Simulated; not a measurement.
# Random alloy of the zinc-blende GaP-GaAs line, x = 0.875 (64 atoms), relaxed: mesh and functional compared

Which bonds does the relaxation leave, and how do the Kohn-Sham gap, forces and pressure change with k-mesh and functional?

Calculated with an electronic-structure code: Kohn-Sham DFT, PBE, PAW (set soft_2), plane waves; cutoff 420 eV, Γ point, fermi-dirac smearing of 0.025 eV.

**The cell**

The cell holds 64 atoms: 32 Ga, 28 As and 4 P. Cell: a = 11.440 Å, b = 11.440 Å, c = 11.440 Å, α = 90.0°, β = 90.0°, γ = 90.0°. It derives from GaP (zinc-blende GaP-GaAs) and GaAs, repeated 2×2×2. Zinc-blende GaP-GaAs: 64 atoms, 28 of 32 P sites given to As at random, cell and internal coordinates interpolated linearly between the end members (Vegard's rule); not relaxed, displaced by a Gaussian of 0.02 Å. Lattice constants are starting values near those of PBE.

Cell and atoms were relaxed with PBE. The walk converged after 4 steps by the program's count, with a largest force component of 0.00217 eV/Å; it began at an r.m.s. force component of 0.26 eV/Å. The edges went from 11.440, 11.440, 11.440 to 11.434, 11.435, 11.434 Å, and the volume from 23.394 to 23.359 Å³ an atom (-0.1 %).

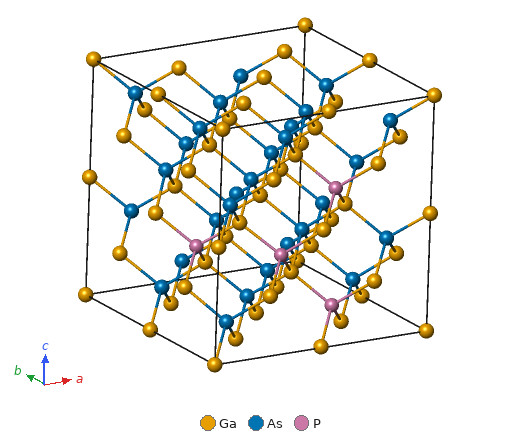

The relaxed cell. Bonds to atoms that aren't drawn are left out. Some periodic images of atoms are drawn too.

The input of the reference single point:

```yaml
crystal:
  lattice:
    - [11.43393, 0.00029, -0.00017]
    - [0.00029, 11.43492, 0.00013]
    - [-0.00017, 0.00013, 11.43425]
  atoms:
    - { symbol: Ga, position: [0.99993, 0.00081, 0.00057] }
    - { symbol: As, position: [0.1262, 0.12623, 0.12719] }
    - { symbol: Ga, position: [0.00304, 0.25338, 0.2539] }
    - { symbol: P, position: [0.12637, 0.37381, 0.37507] }
    [... 58 atom lines left out ...]
    - { symbol: Ga, position: [0.75014, 0.75083, 0.49963] }
    - { symbol: As, position: [0.87402, 0.87652, 0.62495] }
kpoints:
  mp_grid: { grid: [1, 1, 1] }
hamiltonian:
  xc: pbe
scf:
  occupations: { method: fermi_dirac, width: 0.025 }
output:
  forces: true
  stress: true
  populations: true
  dos:
    method: { smearing: { sigma: 0.08 } }
    de: 0.05
    projected: { site_lists: { As: [As], Ga: [Ga], P: [P] } }
  eigenvalues: true
  write_density: true
  write_potential: true
  volumetric_format: npy
```

**Bonds after relaxation**

Bonds by pair of elements; cutoffs follow the first minimum of g(r), held within bounds set by covalent radii, and pairs that aren't listed don't count as bonded:

```csv
pair A-B,cutoff (Å),bonds,mean length (Å),spread (Å),shortest (Å),B about A,A about B
Ga-As,2.88,112,2.48,0.005,2.47,3.5,4
Ga-P,2.83,16,2.42,0.005,2.41,0.5,4
```

How many atoms have how many bonded neighbours:

```csv
element,mean,4
As,4,28
Ga,4,32
P,4,4
```

**Levels of theory**

Single points at the relaxed geometry:

| functional | k-mesh | Kohn-Sham gap (eV) | pressure (GPa) | r.m.s. force component (eV/Å) | SCF cycles | time |
| --- | --- | --- | --- | --- | --- | --- |
| PBE | 1×1×1 | 0.294 | 0.00 | 0.001 | 9 | 23 s |
| PBE | 2×2×2 | 0.309 | -0.14 | 0.008 | 8 | 3.2 min |
| HSE06 | 1×1×1 | 1.228 | -2.08 | 0.011 | 26 | 6.6 min |
| r2SCAN | 1×1×1 | 0.777 | -2.65 | 0.012 | 9 | 45 s |
| PBEsol | 1×1×1 | 0.220 | -2.81 | 0.006 | 8 | 18 s |

The gap is that between the highest filled and lowest empty Kohn-Sham level on the run's k-points. Cutoffs: 420 eV for PBE, HSE06 and PBEsol; 500 eV for r2SCAN. Times come from shared hosts and are rough.

**Findings**

The Kohn-Sham gap is 0.29 eV with PBE on the 1×1×1 mesh and 0.31 eV on 2×2×2. On the 1×1×1 mesh HSE06 changes the gap by +0.93 eV against PBE. Carrying that shift over to the 2×2×2 mesh gives 0.31 + 0.93 = 1.24 eV, an estimate that takes the shift to be alike at all k-points. On the reference's mesh the gap changes with r2SCAN by +0.48 eV and PBEsol by -0.07 eV. Against the reference the pressure changes with HSE06 by -2.1 GPa, r2SCAN by -2.7 GPa and PBEsol by -2.8 GPa; a negative change means a smaller volume than PBE would take. The denser mesh moves the energy by -91.9 meV/atom and the pressure by -0.14 GPa, so the reference mesh, on which the relaxation ran, isn't converged.

Limits: All single points share the geometry relaxed with PBE. One random arrangement of the atoms on their sites. In some runs the program notes that it cut back its work space to fit the memory limit, the gap was narrow in the semilocal warm-up, the exchange threshold is loose for the stress and the SCF threshold is loose for the stress. Spin–orbit coupling is left out; it splits the top valence bands of compounds with Ge, As, Se, Sb or Te and narrows their gaps.

Wall times in the study that this comes from, which may hold more runs than are used here (Ga8As7P, 64 atoms), all on 4 threads of Intel Xeon Platinum 8488C (Sapphire Rapids), shared host:

| run | level | k-mesh | cutoff | wall time |
| --- | --- | --- | --- | --- |
| SCF | PBE | 1×1×1 | 420 eV | 13 s |
| cell relaxation | PBE | 1×1×1 | 420 eV | 61 s |
| SCF and DOS | PBE | 1×1×1 | 420 eV | 23 s |
| SCF and DOS | PBE | 2×2×2 | 420 eV | 3.2 min |
| SCF and DOS | HSE06 | 1×1×1 | 420 eV | 6.6 min |
| SCF and DOS | r2SCAN | 1×1×1 | 500 eV | 45 s |
| SCF and DOS | PBEsol | 1×1×1 | 420 eV | 18 s |

[Logs are printed without paths, hosts, clocks, repeated set-up lines and the standing remarks that a program may print on its own settings, such as how far it seeks lower states.]

[Hosts, paths, dates, database ids (printed as entryN), source tags and the programs' standing remarks are cut or masked in the printed files.]
